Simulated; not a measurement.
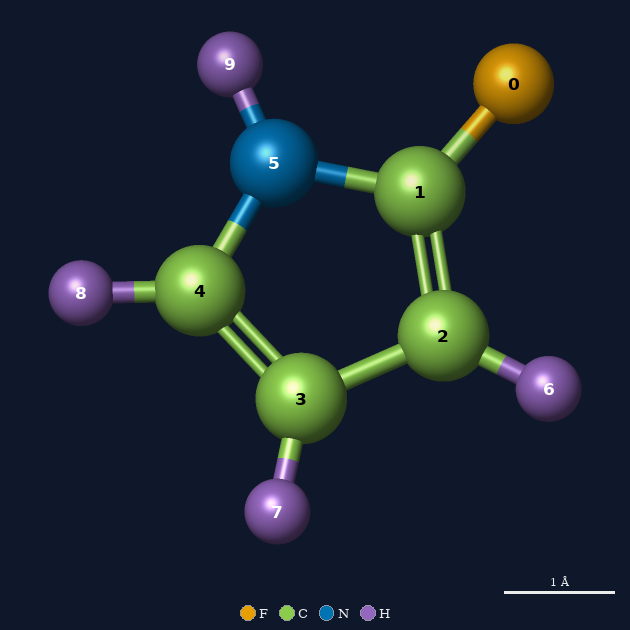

Starting geometry of the run. Atoms are numbered from 0, in the order of the input.

Input file:

```yaml
crystal:
  periodic: [false, false, false]
  atoms:
    - {symbol: F, position_ang: [1.907568, 0.395675, -1.476477]}
    - {symbol: C, position_ang: [0.899051, 0.102177, -0.669795]}
    - {symbol: C, position_ang: [0.543946, -1.074861, -0.084891]}
    - {symbol: C, position_ang: [-0.625236, -0.782281, 0.673222]}
    - {symbol: C, position_ang: [-0.918448, 0.543021, 0.512309]}
    - {symbol: N, position_ang: [0.032064, 1.081129, -0.320971]}
    - {symbol: H, position_ang: [1.054228, -2.017875, -0.187294]}
    - {symbol: H, position_ang: [-1.186500, -1.481415, 1.272420]}
    - {symbol: H, position_ang: [-1.713383, 1.148796, 0.913614]}
    - {symbol: H, position_ang: [0.090013, 2.034632, -0.629236]}
basis:
  gaussian: {orbitals: def2-SVP}
hamiltonian: {xc: {name: BLYP}}
md: {timestep: 2 fs, n_steps: 30, ensemble: nve, temperature: 1000, initial_velocities: maxwell_boltzmann, seed: 365}
```

It was started with:

```sh
dft run in.yaml --threads 4 --pin off --events-out ev --progress --plain --max-ram 10444MiB
```

What the program printed (its end):

```
mean field -8409.92311760 eV, -309.0589741211 hartree, gradient 1.1e-5 eV, S^2 0.000000; 0 other end points of the search recorded, 0 dependent functions left out
the calculation of the forces begins
reference -8409.92338850 eV, -309.0589840765 hartree; 22, 22 occupied and 82, 82 virtual orbitals, 1184 factors
1184 factors; their error is unknown
mean field -8409.92311760 eV, -309.0589741211 hartree, gradient 1.3e-5 eV, S^2 0.000000; 1 other end points of the search recorded, 0 dependent functions left out
the calculation of the forces begins
reference -8409.92338850 eV, -309.0589840765 hartree; 22, 22 occupied and 82, 82 virtual orbitals, 1184 factors
md step    30: t =    60.00 fs  T =   508.5 K  F+E_penalty+E_count = -8409.92311760 eV  E_kin = 0.525831 eV  conserved = -8409.39728656 eV  (52 SCF iters)
Total energy: -8409.92338850 eV, -309.0589840765 hartree
Atom 0 at     1.888095     0.374201    -1.438479 Å, force     1.665033     0.640600    -1.189504 eV/Å
Atom 1 at     0.870447     0.112350    -0.665452 Å, force    -0.300275    -0.645727    -0.065452 eV/Å
Atom 2 at     0.559323    -1.155763    -0.129488 Å, force    -0.604112     3.086531     0.077513 eV/Å
Atom 3 at    -0.595988    -0.800702     0.619929 Å, force    -1.364584     0.753964     1.652390 eV/Å
Atom 4 at    -0.889179     0.571400     0.565058 Å, force     0.828602    -1.357541    -1.212031 eV/Å
Atom 5 at     0.012497     1.152353    -0.350010 Å, force     0.039361    -2.381518     0.918775 eV/Å
Atom 6 at     1.295329    -1.919541    -0.014707 Å, force     0.328079    -1.108234    -0.226868 eV/Å
Atom 7 at    -1.278307    -1.318847     1.301624 Å, force     0.329620    -0.909495    -0.083093 eV/Å
Atom 8 at    -1.800055     0.969615     0.932209 Å, force    -0.915070     1.110141     0.314722 eV/Å
Atom 9 at     0.126651     2.092033    -0.676136 Å, force    -0.006654     0.811279    -0.186452 eV/Å
Dipole moment:    -0.086892     0.386526     0.010097 e Å
```

The run converged.

Run time: the calculation behind this (10 atoms in its input) needed 23 s of wall time on 4 threads of AMD EPYC 7B13. The host was shared, so the time is rough. The program was a development build.
